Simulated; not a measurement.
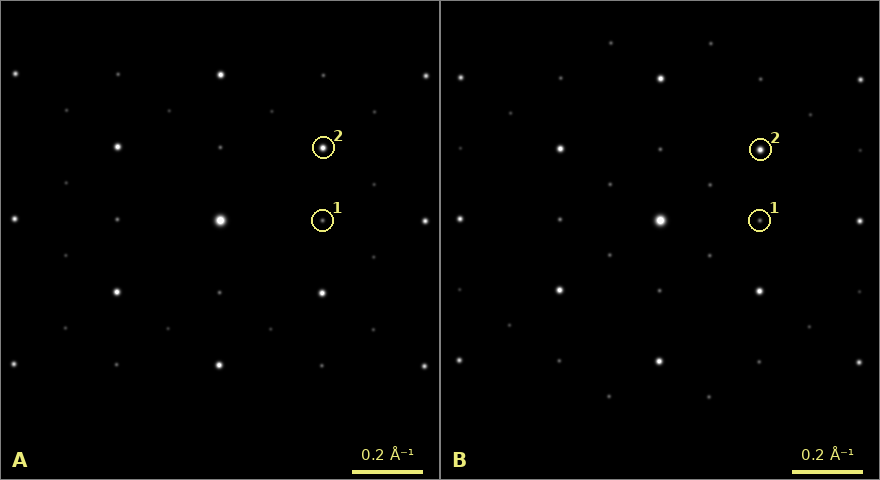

Kinematic electron diffraction patterns (300 kV, B = 0.5 Å², same scale) along [010] of the run's own cell, for the start and the end of one relaxation of Rb2Cl6F with DFT, PAW plane waves, r2scan. k mesh 6×6×6. The start is a generated model structure, and the relaxation ends in the nearest stationary point of its symmetry, not necessarily the ground state. Spot 1 is -1 0 1 and spot 2 is 0 0 2 in both.

Start structure:

```
CELL_PARAMETERS angstrom
0.00000 4.94380 4.94380
4.94380 0.00000 4.94380
4.94380 4.94380 0.00000
ATOMIC_POSITIONS crystal
F 0.00000 0.00000 0.00000
Rb 0.25000 0.25000 0.25000
Rb 0.75000 0.75000 0.75000
Cl 0.23700 0.76300 0.76300
Cl 0.76300 0.23700 0.76300
Cl 0.76300 0.23700 0.23700
Cl 0.23700 0.76300 0.23700
Cl 0.76300 0.76300 0.23700
Cl 0.23700 0.23700 0.76300
```

Q: Which pattern belongs to the start structure, and which to the relaxed one?

A: B is the start: its cell gives d(1) = 3.496 Å, d(2) = 2.854 Å and an angle of 35.3°. A is the relaxed structure, with d(1) = 3.404 Å (-2.6 %), d(2) = 2.779 Å (-2.6 %) and 35.3°.

Q: Name reflections whose intensity changes strongly on relaxation.

A: 0 0 1 fades out of sight.

Q: What did the relaxation do to the structure and the energy?

A: The volume changed by -7.7 % to 24.80 Å³ an atom; with the mean shift removed, the atoms moved by up to 0.17 Å relative to the cell; the space group stayed Fm-3m (No. 225); the free energy fell by 31 meV an atom. Relaxed cell: a = 6.808 Å, b = 6.808 Å, c = 6.808 Å, α = 60.00°, β = 60.00°, γ = 60.00°.

Run time: the run behind this (9 atoms in its input) needed 88 s of wall time on 2 threads (processor not recorded). Command: `dft run input.yaml --threads 2 --pin off --max-ram 3584MiB --backend cpu --events-out ev --progress --plain --runs-dir out`. The program was a development build.
